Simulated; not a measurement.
**Cl3HOSi···NH3: density, localisation and related maps**

```yaml
atoms:
  - { symbol: Si, position_ang: [0.5759, -0.4096, -0.8599] }
  - { symbol: N, position_ang: [-0.1641, -0.6391, 2.7138] }
  - { symbol: H, position_ang: [0.0286, -1.2934, 3.4673] }
  - { symbol: H, position_ang: [-1.1727, -0.5218, 2.6649] }
  - { symbol: Cl, position_ang: [1.9026, -0.7862, -2.3560] }
  - { symbol: Cl, position_ang: [0.7271, 1.5722, -0.3207] }
  - { symbol: Cl, position_ang: [-1.3212, -0.6664, -1.5993] }
  - { symbol: O, position_ang: [0.8881, -1.3761, 0.3817] }
  - { symbol: H, position_ang: [0.4787, -1.1280, 1.2809] }
  - { symbol: H, position_ang: [0.2304, 0.2590, 2.9810] }
```

Theory: RKS PBE0-D4/6-31G*.

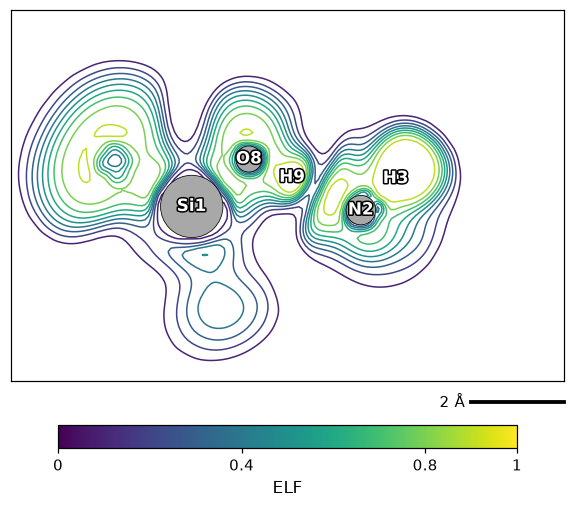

Figure 1. Electron localisation function on the plane of atoms Si1, O8 and H9. Grey discs cover the atomic cores.

**Describe what can be read from this map.**

The plane passes through Si, N, H and O nuclei. N2···H9 (1.64 Å): the ELF dips to about 0.30 between them: a closed-shell contact with the geometry of a hydrogen bond. Si–O (1.60 Å): the ELF peaks at about 0.85 between the atoms: a short, strongly polar bond. N–H (1.02 Å): the ELF climbs to about 1 towards the hydrogen, as it does in any bond to H (an ordinary covalent bond to hydrogen). O–H (1.02 Å): the ELF climbs to about 1 towards the hydrogen: an ordinary covalent bond to hydrogen. The ELF also peaks beside Cl5 and O8, away from the bonds: lone-pair regions.

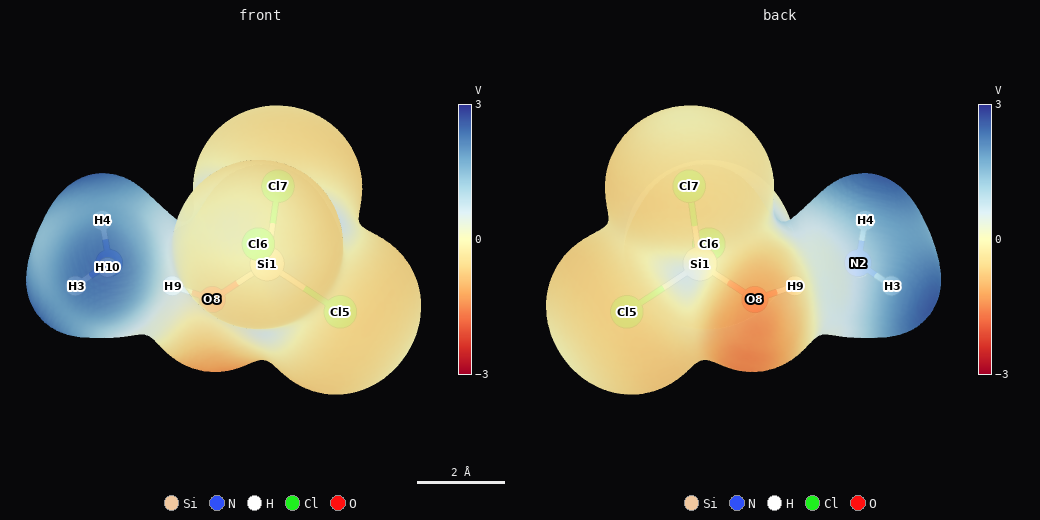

Figure 2. The molecular electrostatic potential painted on the density surface at 0.002 e/bohr³, seen from the front and from behind; red is negative and blue positive.

**Describe the electrostatic potential map.**

The most negative region (about −1.5 V) lies over O8, the most positive (about +2.5 V) over H3, H4 and H10. O8 is a likely acceptor of a hydrogen bond.

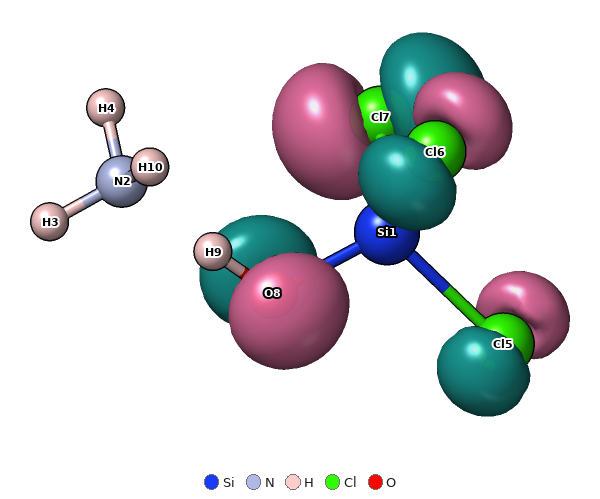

Figure 3. The HOMO at ±0.15 Å⁻³ᐟ² (teal and pink are the two phases), seen at a tilt.

**Describe this orbital and give its energy.**

By Hirshfeld shares it lies mainly on Cl7 (about 35 %), O8 (about 30 %), Cl6 (about 15 %) and Cl5 (about 10 %); largely a combination of lone pairs on Cl7, O8, Cl6 and Cl5. Its energy is −8.80 eV.

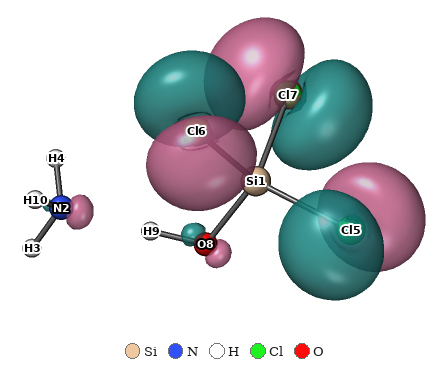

Figure 4. The HOMO−1 at ±0.1 Å⁻³ᐟ² (teal and pink are the two phases), seen at a tilt.

**What is the character of this orbital?**

It lies mainly on Cl7 (about 35 %), Cl5 (about 30 %) and Cl6 (about 30 %); largely a combination of lone pairs on Cl7, Cl5 and Cl6. Its energy is −8.88 eV.

Cost: the PBE0-D4/6-31G* relaxation behind this (10 atoms in its input) took 49 s (wall time) on 4 threads of Intel Xeon Platinum 8259CL (Skylake/Cascade Lake), with a peak memory of 0.33 GiB. Command: `dft run input.yaml --threads 4 --pin off --max-ram 5120MiB --backend cpu --events-out ev --progress --plain --runs-dir out`. The host was shared, so the time is rough. The program was a development build.
